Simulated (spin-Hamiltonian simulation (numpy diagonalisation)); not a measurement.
# Energy levels of Tl²⁺ in a magnetic field

Levels of a spin Hamiltonian for Tl²⁺ (an ion with a single 6s electron) with the field along z. Spin S = 1/2; g = 2.0070; A(²⁰⁵Tl) = 97120 MHz.

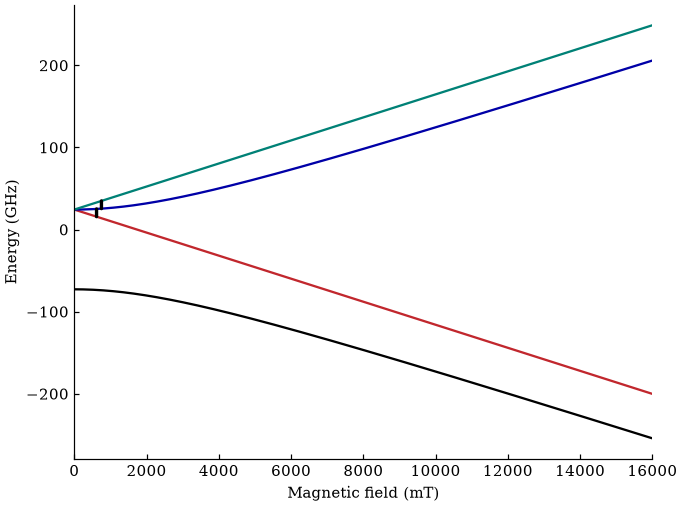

The diagram has 4 levels: 2S + 1 = 2 for the electron spin times 2I + 1 = 2 for the ²⁰⁵Tl nucleus. At zero field they fall into two groups, 97100 MHz apart. The splitting comes from the hyperfine coupling alone. Short strokes mark the allowed transitions at 9.4 GHz: 615.4 mT and 750.6 mT. Towards strong fields the slopes approach ±g μ_B/2h = ±14.0 GHz/T. Within each bundle neighbouring levels end up about |A|/2 = 48600 MHz apart, with A the hyperfine coupling along z.

Unless a measurement is named, the values are calculated.
